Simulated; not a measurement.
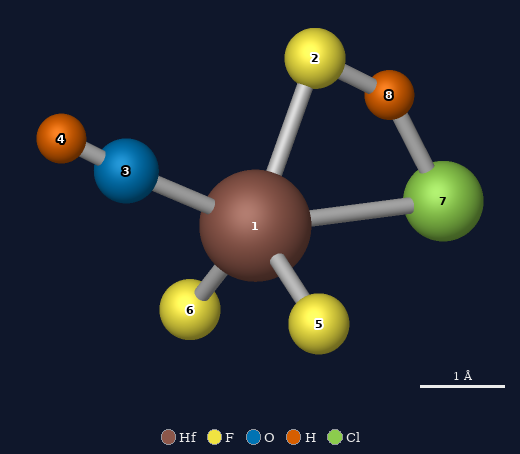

*The input geometry (ball-and-stick view, seen at an oblique angle; atoms are numbered from 1 in the order of the input). Sticks mark near contacts.*

Bond lengths as drawn: Cl–H 1.56 Å, Cl–Hf 2.67 Å, F–H 1.18 Å, F–Hf 1.91 to 2.14 Å, Hf–O 1.91 Å and H–O 0.97 Å.

# Run report: HfH2ClOF3, molecular dynamics (part 1 of 3)

HfH2ClOF3, computed with RKS PBE-D4/def2-SVP.

It belongs to a series of runs on one base structure; here: dynamics from the highest image of the converged band. Figures and captions count atoms from 1; the log counts them from 0 in places.

Input:
```yaml
crystal:
  periodic: [false, false, false]
  atoms:
    - { symbol: Hf, position_ang: [-0.317748, -0.078634, -0.099673] }
    - { symbol: F, position_ang: [-0.005375, -0.106755, 2.020615] }
    - { symbol: O, position_ang: [1.560649, -0.329715, -0.34218] }
    - { symbol: H, position_ang: [2.509835, -0.495495, -0.40753] }
    - { symbol: F, position_ang: [-0.638409, 1.586959, -0.984222] }
    - { symbol: F, position_ang: [-1.02708, -1.519804, -1.140877] }
    - { symbol: Cl, position_ang: [-2.538306, 0.030482, 1.372012] }
    - { symbol: H, position_ang: [-1.175065, -0.039138, 2.121855] }
basis:
  gaussian: { orbitals: def2-SVP }
hamiltonian:
  xc: pbe
  dispersion: d4
md:
  timestep: 0.5
  n_steps: 200
  ensemble: nve
  temperature: 100.0
  initial_velocities: maxwell_boltzmann
  seed: 5687
```

Run as:
```bash
dft run input.yaml --threads 4 --pin off --max-ram 5120MiB --backend cpu --events-out ev --progress --plain --runs-dir out
```

Log:
```
Engine: dft, aarch64-unknown-linux-gnu
Functional definition: PBE
  parameter kappa = 0.804
  parameter beta = 0.06672455060314922
  exchange = pbe_x(kappa = kappa, mu = beta*pi^2/3)
  correlation = pbe_c(beta = beta)
1212 factors; their error is unknown
mean field evaluation 1: about -24031.5026 eV, gradient 8.1e1 eV
mean field evaluation 2: about -23890.1764 eV, gradient 2.7e2 eV
mean field evaluation 4: about -24041.3372 eV, gradient 2.5e1 eV
mean field evaluation 8: about -24042.4599 eV, gradient 3.0e-1 eV
mean field evaluation 16: about -24042.3688 eV, gradient 4.5e-4 eV
mean field -24042.36875680 eV, -883.5407553096 hartree, gradient 3.0e-5 eV, S^2 0.000000; 0 other end points of the search recorded, 0 dependent functions left out
the calculation of the forces begins
reference -24042.36883244 eV, -883.5407580891 hartree; 33, 33 occupied and 83, 83 virtual orbitals, 1212 factors
md step     0: t =     0.00 fs  T =   100.0 K  F+E_penalty+E_count = -24042.52915776 eV  E_kin = 0.077556 eV  conserved = -24042.45160176 eV  (29 SCF iters)
these checks for a lower state are left out or cut short: starts, cluster_reference, orbital_swaps, neighbouring_geometries, increment
1212 factors; their error is unknown
mean field -24042.36837223 eV, -883.5407411769 hartree, gradient 9.1e-6 eV, S^2 0.000000; 0 other end points of the search recorded, 0 dependent functions left out
the calculation of the forces begins
reference -24042.36844787 eV, -883.5407439567 hartree; 33, 33 occupied and 83, 83 virtual orbitals, 1212 factors
md step     1: t =     0.50 fs  T =    99.5 K  F+E_penalty+E_count = -24042.52874408 eV  E_kin = 0.077153 eV  conserved = -24042.45159105 eV  (32 SCF iters)
[... from here on the SCF iterations and repeated set-up lines of each step are left out, up to the last step ...]
md step     2: t =     1.00 fs  T =    98.1 K  F+E_penalty+E_count = -24042.52761576 eV  E_kin = 0.076051 eV  conserved = -24042.45156499 eV  (32 SCF iters)
md step     3: t =     1.50 fs  T =    96.2 K  F+E_penalty+E_count = -24042.52617012 eV  E_kin = 0.074633 eV  conserved = -24042.45153708 eV  (32 SCF iters)
md step     4: t =     2.00 fs  T =    94.5 K  F+E_penalty+E_count = -24042.52483377 eV  E_kin = 0.073312 eV  conserved = -24042.45152194 eV  (32 SCF iters)
md step     5: t =     2.50 fs  T =    93.2 K  F+E_penalty+E_count = -24042.52383593 eV  E_kin = 0.072308 eV  conserved = -24042.45152765 eV  (32 SCF iters)
md step     6: t =     3.00 fs  T =    92.2 K  F+E_penalty+E_count = -24042.52308992 eV  E_kin = 0.071541 eV  conserved = -24042.45154903 eV  (32 SCF iters)
md step     7: t =     3.50 fs  T =    91.1 K  F+E_penalty+E_count = -24042.52226349 eV  E_kin = 0.070690 eV  conserved = -24042.45157347 eV  (32 SCF iters)
md step     8: t =     4.00 fs  T =    89.5 K  F+E_penalty+E_count = -24042.52098318 eV  E_kin = 0.069397 eV  conserved = -24042.45158609 eV  (32 SCF iters)
md step     9: t =     4.50 fs  T =    87.0 K  F+E_penalty+E_count = -24042.51905679 eV  E_kin = 0.067477 eV  conserved = -24042.45157982 eV  (32 SCF iters)
md step    10: t =     5.00 fs  T =    83.8 K  F+E_penalty+E_count = -24042.51658344 eV  E_kin = 0.065026 eV  conserved = -24042.45155773 eV  (32 SCF iters)
md step    11: t =     5.50 fs  T =    80.4 K  F+E_penalty+E_count = -24042.51390799 eV  E_kin = 0.062378 eV  conserved = -24042.45153035 eV  (33 SCF iters)
md step    12: t =     6.00 fs  T =    77.3 K  F+E_penalty+E_count = -24042.51145876 eV  E_kin = 0.059949 eV  conserved = -24042.45150995 eV  (33 SCF iters)
md step    13: t =     6.50 fs  T =    74.8 K  F+E_penalty+E_count = -24042.50955525 eV  E_kin = 0.058050 eV  conserved = -24042.45150500 eV  (32 SCF iters)
md step    14: t =     7.00 fs  T =    73.2 K  F+E_penalty+E_count = -24042.50827298 eV  E_kin = 0.056756 eV  conserved = -24042.45151739 eV  (32 SCF iters)
md step    15: t =     7.50 fs  T =    72.0 K  F+E_penalty+E_count = -24042.50741756 eV  E_kin = 0.055877 eV  conserved = -24042.45154101 eV  (32 SCF iters)
md step    16: t =     8.00 fs  T =    71.0 K  F+E_penalty+E_count = -24042.50662037 eV  E_kin = 0.055056 eV  conserved = -24042.45156440 eV  (32 SCF iters)
md step    17: t =     8.50 fs  T =    69.6 K  F+E_penalty+E_count = -24042.50551693 eV  E_kin = 0.053941 eV  conserved = -24042.45157567 eV  (32 SCF iters)
md step    18: t =     9.00 fs  T =    67.5 K  F+E_penalty+E_count = -24042.50393206 eV  E_kin = 0.052364 eV  conserved = -24042.45156819 eV  (52 SCF iters)
md step    19: t =     9.50 fs  T =    65.0 K  F+E_penalty+E_count = -24042.50198073 eV  E_kin = 0.050436 eV  conserved = -24042.45154492 eV  (32 SCF iters)
md step    20: t =    10.00 fs  T =    62.5 K  F+E_penalty+E_count = -24042.50001997 eV  E_kin = 0.048502 eV  conserved = -24042.45151802 eV  (32 SCF iters)
md step    21: t =    10.50 fs  T =    60.5 K  F+E_penalty+E_count = -24042.49846107 eV  E_kin = 0.046958 eV  conserved = -24042.45150263 eV  (32 SCF iters)
md step    22: t =    11.00 fs  T =    59.4 K  F+E_penalty+E_count = -24042.49753878 eV  E_kin = 0.046031 eV  conserved = -24042.45150770 eV  (32 SCF iters)
md step    23: t =    11.50 fs  T =    58.9 K  F+E_penalty+E_count = -24042.49717486 eV  E_kin = 0.045644 eV  conserved = -24042.45153106 eV  (32 SCF iters)
md step    24: t =    12.00 fs  T =    58.6 K  F+E_penalty+E_count = -24042.49701829 eV  E_kin = 0.045460 eV  conserved = -24042.45155874 eV  (33 SCF iters)
md step    25: t =    12.50 fs  T =    58.1 K  F+E_penalty+E_count = -24042.49664423 eV  E_kin = 0.045068 eV  conserved = -24042.45157637 eV  (33 SCF iters)
md step    26: t =    13.00 fs  T =    57.0 K  F+E_penalty+E_count = -24042.49578028 eV  E_kin = 0.044205 eV  conserved = -24042.45157542 eV  (33 SCF iters)
md step    27: t =    13.50 fs  T =    55.3 K  F+E_penalty+E_count = -24042.49444007 eV  E_kin = 0.042883 eV  conserved = -24042.45155749 eV  (33 SCF iters)
md step    28: t =    14.00 fs  T =    53.3 K  F+E_penalty+E_count = -24042.49290132 eV  E_kin = 0.041369 eV  conserved = -24042.45153216 eV  (32 SCF iters)
md step    29: t =    14.50 fs  T =    51.6 K  F+E_penalty+E_count = -24042.49155795 eV  E_kin = 0.040046 eV  conserved = -24042.45151178 eV  (32 SCF iters)
md step    30: t =    15.00 fs  T =    50.6 K  F+E_penalty+E_count = -24042.49072785 eV  E_kin = 0.039222 eV  conserved = -24042.45150573 eV  (32 SCF iters)
md step    31: t =    15.50 fs  T =    50.3 K  F+E_penalty+E_count = -24042.49050540 eV  E_kin = 0.038989 eV  conserved = -24042.45151675 eV  (32 SCF iters)
md step    32: t =    16.00 fs  T =    50.5 K  F+E_penalty+E_count = -24042.49071845 eV  E_kin = 0.039179 eV  conserved = -24042.45153989 eV  (32 SCF iters)
md step    33: t =    16.50 fs  T =    50.9 K  F+E_penalty+E_count = -24042.49100625 eV  E_kin = 0.039442 eV  conserved = -24042.45156442 eV  (32 SCF iters)
md step    34: t =    17.00 fs  T =    50.8 K  F+E_penalty+E_count = -24042.49098798 eV  E_kin = 0.039410 eV  conserved = -24042.45157823 eV  (32 SCF iters)
md step    35: t =    17.50 fs  T =    50.1 K  F+E_penalty+E_count = -24042.49045108 eV  E_kin = 0.038877 eV  conserved = -24042.45157365 eV  (32 SCF iters)
md step    36: t =    18.00 fs  T =    48.9 K  F+E_penalty+E_count = -24042.48946830 eV  E_kin = 0.037916 eV  conserved = -24042.45155214 eV  (32 SCF iters)
md step    37: t =    18.50 fs  T =    47.5 K  F+E_penalty+E_count = -24042.48837222 eV  E_kin = 0.036847 eV  conserved = -24042.45152479 eV  (32 SCF iters)
md step    38: t =    19.00 fs  T =    46.5 K  F+E_penalty+E_count = -24042.48758345 eV  E_kin = 0.036077 eV  conserved = -24042.45150683 eV  (32 SCF iters)
md step    39: t =    19.50 fs  T =    46.2 K  F+E_penalty+E_count = -24042.48737721 eV  E_kin = 0.035868 eV  conserved = -24042.45150874 eV  (32 SCF iters)
md step    40: t =    20.00 fs  T =    46.7 K  F+E_penalty+E_count = -24042.48772379 eV  E_kin = 0.036194 eV  conserved = -24042.45152968 eV  (32 SCF iters)
md step    41: t =    20.50 fs  T =    47.4 K  F+E_penalty+E_count = -24042.48830187 eV  E_kin = 0.036744 eV  conserved = -24042.45155786 eV  (32 SCF iters)
md step    42: t =    21.00 fs  T =    47.8 K  F+E_penalty+E_count = -24042.48867662 eV  E_kin = 0.037098 eV  conserved = -24042.45157817 eV  (32 SCF iters)
md step    43: t =    21.50 fs  T =    47.6 K  F+E_penalty+E_count = -24042.48853201 eV  E_kin = 0.036951 eV  conserved = -24042.45158069 eV  (32 SCF iters)
md step    44: t =    22.00 fs  T =    46.8 K  F+E_penalty+E_count = -24042.48782512 eV  E_kin = 0.036260 eV  conserved = -24042.45156540 eV  (32 SCF iters)
md step    45: t =    22.50 fs  T =    45.4 K  F+E_penalty+E_count = -24042.48678968 eV  E_kin = 0.035249 eV  conserved = -24042.45154094 eV  (32 SCF iters)
md step    46: t =    23.00 fs  T =    44.2 K  F+E_penalty+E_count = -24042.48580433 eV  E_kin = 0.034285 eV  conserved = -24042.45151942 eV  (32 SCF iters)
md step    47: t =    23.50 fs  T =    43.4 K  F+E_penalty+E_count = -24042.48520336 eV  E_kin = 0.033692 eV  conserved = -24042.45151096 eV  (32 SCF iters)
md step    48: t =    24.00 fs  T =    43.3 K  F+E_penalty+E_count = -24042.48511847 eV  E_kin = 0.033599 eV  conserved = -24042.45151941 eV  (32 SCF iters)
md step    49: t =    24.50 fs  T =    43.7 K  F+E_penalty+E_count = -24042.48541787 eV  E_kin = 0.033877 eV  conserved = -24042.45154100 eV  (32 SCF iters)
md step    50: t =    25.00 fs  T =    44.1 K  F+E_penalty+E_count = -24042.48576608 eV  E_kin = 0.034200 eV  conserved = -24042.45156570 eV  (32 SCF iters)
md step    51: t =    25.50 fs  T =    44.1 K  F+E_penalty+E_count = -24042.48578145 eV  E_kin = 0.034200 eV  conserved = -24042.45158128 eV  (52 SCF iters)
md step    52: t =    26.00 fs  T =    43.4 K  F+E_penalty+E_count = -24042.48522645 eV  E_kin = 0.033647 eV  conserved = -24042.45157899 eV  (32 SCF iters)
md step    53: t =    26.50 fs  T =    42.0 K  F+E_penalty+E_count = -24042.48414143 eV  E_kin = 0.032583 eV  conserved = -24042.45155868 eV  (32 SCF iters)
md step    54: t =    27.00 fs  T =    40.4 K  F+E_penalty+E_count = -24042.48284420 eV  E_kin = 0.031314 eV  conserved = -24042.45153002 eV  (32 SCF iters)
md step    55: t =    27.50 fs  T =    39.0 K  F+E_penalty+E_count = -24042.48177864 eV  E_kin = 0.030270 eV  conserved = -24042.45150820 eV  (32 SCF iters)
md step    56: t =    28.00 fs  T =    38.4 K  F+E_penalty+E_count = -24042.48128228 eV  E_kin = 0.029777 eV  conserved = -24042.45150496 eV  (32 SCF iters)
md step    57: t =    28.50 fs  T =    38.5 K  F+E_penalty+E_count = -24042.48140582 eV  E_kin = 0.029884 eV  conserved = -24042.45152158 eV  (33 SCF iters)
md step    58: t =    29.00 fs  T =    39.1 K  F+E_penalty+E_count = -24042.48189421 eV  E_kin = 0.030346 eV  conserved = -24042.45154789 eV  (33 SCF iters)
md step    59: t =    29.50 fs  T =    39.7 K  F+E_penalty+E_count = -24042.48234160 eV  E_kin = 0.030773 eV  conserved = -24042.45156877 eV  (33 SCF iters)
md step    60: t =    30.00 fs  T =    39.8 K  F+E_penalty+E_count = -24042.48242276 eV  E_kin = 0.030850 eV  conserved = -24042.45157306 eV  (33 SCF iters)
md step    61: t =    30.50 fs  T =    39.3 K  F+E_penalty+E_count = -24042.48206657 eV  E_kin = 0.030507 eV  conserved = -24042.45155909 eV  (33 SCF iters)
md step    62: t =    31.00 fs  T =    38.6 K  F+E_penalty+E_count = -24042.48148502 eV  E_kin = 0.029951 eV  conserved = -24042.45153435 eV  (33 SCF iters)
md step    63: t =    31.50 fs  T =    38.1 K  F+E_penalty+E_count = -24042.48105975 eV  E_kin = 0.029549 eV  conserved = -24042.45151104 eV  (33 SCF iters)
md step    64: t =    32.00 fs  T =    38.2 K  F+E_penalty+E_count = -24042.48115465 eV  E_kin = 0.029655 eV  conserved = -24042.45149962 eV  (33 SCF iters)
md step    65: t =    32.50 fs  T =    39.3 K  F+E_penalty+E_count = -24042.48194749 eV  E_kin = 0.030442 eV  conserved = -24042.45150541 eV  (33 SCF iters)
md step    66: t =    33.00 fs  T =    41.0 K  F+E_penalty+E_count = -24042.48334818 eV  E_kin = 0.031822 eV  conserved = -24042.45152594 eV  (33 SCF iters)
md step    67: t =    33.50 fs  T =    43.2 K  F+E_penalty+E_count = -24042.48503781 eV  E_kin = 0.033486 eV  conserved = -24042.45155208 eV  (32 SCF iters)
md step    68: t =    34.00 fs  T =    45.2 K  F+E_penalty+E_count = -24042.48661253 eV  E_kin = 0.035041 eV  conserved = -24042.45157157 eV  (32 SCF iters)
md step    69: t =    34.50 fs  T =    46.7 K  F+E_penalty+E_count = -24042.48777421 eV  E_kin = 0.036200 eV  conserved = -24042.45157463 eV  (32 SCF iters)
md step    70: t =    35.00 fs  T =    47.6 K  F+E_penalty+E_count = -24042.48848067 eV  E_kin = 0.036921 eV  conserved = -24042.45155930 eV  (32 SCF iters)
md step    71: t =    35.50 fs  T =    48.3 K  F+E_penalty+E_count = -24042.48897288 eV  E_kin = 0.037439 eV  conserved = -24042.45153363 eV  (32 SCF iters)
md step    72: t =    36.00 fs  T =    49.2 K  F+E_penalty+E_count = -24042.48964816 eV  E_kin = 0.038136 eV  conserved = -24042.45151228 eV  (32 SCF iters)
md step    73: t =    36.50 fs  T =    50.7 K  F+E_penalty+E_count = -24042.49083511 eV  E_kin = 0.039327 eV  conserved = -24042.45150839 eV  (32 SCF iters)
md step    74: t =    37.00 fs  T =    53.0 K  F+E_penalty+E_count = -24042.49259517 eV  E_kin = 0.041070 eV  conserved = -24042.45152480 eV  (32 SCF iters)
md step    75: t =    37.50 fs  T =    55.6 K  F+E_penalty+E_count = -24042.49467493 eV  E_kin = 0.043122 eV  conserved = -24042.45155305 eV  (32 SCF iters)
md step    76: t =    38.00 fs  T =    58.1 K  F+E_penalty+E_count = -24042.49663698 eV  E_kin = 0.045059 eV  conserved = -24042.45157803 eV  (32 SCF iters)
md step    77: t =    38.50 fs  T =    60.0 K  F+E_penalty+E_count = -24042.49809080 eV  E_kin = 0.046503 eV  conserved = -24042.45158734 eV  (32 SCF iters)
md step    78: t =    39.00 fs  T =    61.0 K  F+E_penalty+E_count = -24042.49888615 eV  E_kin = 0.047309 eV  conserved = -24042.45157742 eV  (32 SCF iters)
md step    79: t =    39.50 fs  T =    61.4 K  F+E_penalty+E_count = -24042.49917076 eV  E_kin = 0.047616 eV  conserved = -24042.45155437 eV  (32 SCF iters)
md step    80: t =    40.00 fs  T =    61.6 K  F+E_penalty+E_count = -24042.49929801 eV  E_kin = 0.047768 eV  conserved = -24042.45152992 eV  (32 SCF iters)
md step    81: t =    40.50 fs  T =    62.1 K  F+E_penalty+E_count = -24042.49964586 eV  E_kin = 0.048130 eV  conserved = -24042.45151549 eV  (32 SCF iters)
md step    82: t =    41.00 fs  T =    63.1 K  F+E_penalty+E_count = -24042.50043790 eV  E_kin = 0.048920 eV  conserved = -24042.45151753 eV  (32 SCF iters)
md step    83: t =    41.50 fs  T =    64.6 K  F+E_penalty+E_count = -24042.50164287 eV  E_kin = 0.050108 eV  conserved = -24042.45153486 eV  (32 SCF iters)
md step    84: t =    42.00 fs  T =    66.3 K  F+E_penalty+E_count = -24042.50299244 eV  E_kin = 0.051433 eV  conserved = -24042.45155914 eV  (52 SCF iters)
md step    85: t =    42.50 fs  T =    67.7 K  F+E_penalty+E_count = -24042.50411056 eV  E_kin = 0.052532 eV  conserved = -24042.45157842 eV  (32 SCF iters)
md step    86: t =    43.00 fs  T =    68.5 K  F+E_penalty+E_count = -24042.50470129 eV  E_kin = 0.053119 eV  conserved = -24042.45158228 eV  (32 SCF iters)
md step    87: t =    43.50 fs  T =    68.5 K  F+E_penalty+E_count = -24042.50471112 eV  E_kin = 0.053144 eV  conserved = -24042.45156703 eV  (32 SCF iters)
md step    88: t =    44.00 fs  T =    68.1 K  F+E_penalty+E_count = -24042.50437964 eV  E_kin = 0.052840 eV  conserved = -24042.45153949 eV  (32 SCF iters)
md step    89: t =    44.50 fs  T =    67.8 K  F+E_penalty+E_count = -24042.50413330 eV  E_kin = 0.052619 eV  conserved = -24042.45151394 eV  (32 SCF iters)
md step    90: t =    45.00 fs  T =    68.2 K  F+E_penalty+E_count = -24042.50436556 eV  E_kin = 0.052861 eV  conserved = -24042.45150443 eV  (32 SCF iters)
md step    91: t =    45.50 fs  T =    69.2 K  F+E_penalty+E_count = -24042.50522230 eV  E_kin = 0.053706 eV  conserved = -24042.45151620 eV  (32 SCF iters)
md step    92: t =    46.00 fs  T =    70.9 K  F+E_penalty+E_count = -24042.50652240 eV  E_kin = 0.054980 eV  conserved = -24042.45154229 eV  (32 SCF iters)
md step    93: t =    46.50 fs  T =    72.6 K  F+E_penalty+E_count = -24042.50786375 eV  E_kin = 0.056296 eV  conserved = -24042.45156800 eV  (32 SCF iters)
md step    94: t =    47.00 fs  T =    73.8 K  F+E_penalty+E_count = -24042.50884766 eV  E_kin = 0.057268 eV  conserved = -24042.45157953 eV  (32 SCF iters)
md step    95: t =    47.50 fs  T =    74.4 K  F+E_penalty+E_count = -24042.50928893 eV  E_kin = 0.057717 eV  conserved = -24042.45157228 eV  (32 SCF iters)
md step    96: t =    48.00 fs  T =    74.5 K  F+E_penalty+E_count = -24042.50929628 eV  E_kin = 0.057745 eV  conserved = -24042.45155089 eV  (32 SCF iters)
md step    97: t =    48.50 fs  T =    74.4 K  F+E_penalty+E_count = -24042.50920080 eV  E_kin = 0.057674 eV  conserved = -24042.45152663 eV  (32 SCF iters)
md step    98: t =    49.00 fs  T =    74.6 K  F+E_penalty+E_count = -24042.50938154 eV  E_kin = 0.057870 eV  conserved = -24042.45151121 eV  (32 SCF iters)
md step    99: t =    49.50 fs  T =    75.5 K  F+E_penalty+E_count = -24042.51008044 eV  E_kin = 0.058568 eV  conserved = -24042.45151200 eV  (32 SCF iters)
md step   100: t =    50.00 fs  T =    77.1 K  F+E_penalty+E_count = -24042.51128748 eV  E_kin = 0.059759 eV  conserved = -24042.45152889 eV  (32 SCF iters)
md step   101: t =    50.50 fs  T =    78.9 K  F+E_penalty+E_count = -24042.51274260 eV  E_kin = 0.061188 eV  conserved = -24042.45155433 eV  (32 SCF iters)
md step   102: t =    51.00 fs  T =    80.6 K  F+E_penalty+E_count = -24042.51405420 eV  E_kin = 0.062478 eV  conserved = -24042.45157630 eV  (32 SCF iters)
md step   103: t =    51.50 fs  T =    81.6 K  F+E_penalty+E_count = -24042.51488743 eV  E_kin = 0.063304 eV  conserved = -24042.45158372 eV  (32 SCF iters)
md step   104: t =    52.00 fs  T =    82.0 K  F+E_penalty+E_count = -24042.51513796 eV  E_kin = 0.063567 eV  conserved = -24042.45157131 eV  (32 SCF iters)
md step   105: t =    52.50 fs  T =    81.8 K  F+E_penalty+E_count = -24042.51500418 eV  E_kin = 0.063459 eV  conserved = -24042.45154474 eV  (32 SCF iters)
md step   106: t =    53.00 fs  T =    81.7 K  F+E_penalty+E_count = -24042.51490004 eV  E_kin = 0.063382 eV  conserved = -24042.45151786 eV  (32 SCF iters)
md step   107: t =    53.50 fs  T =    82.2 K  F+E_penalty+E_count = -24042.51524163 eV  E_kin = 0.063736 eV  conserved = -24042.45150554 eV  (32 SCF iters)
```

The PBE-D4/def2-SVP dynamics run behind this (8 atoms in its input) took 4.9 min of wall time on 4 threads of Arm Neoverse V1, with a peak memory of 0.17 GiB. The host was shared, so the time is rough. The program was a development build.
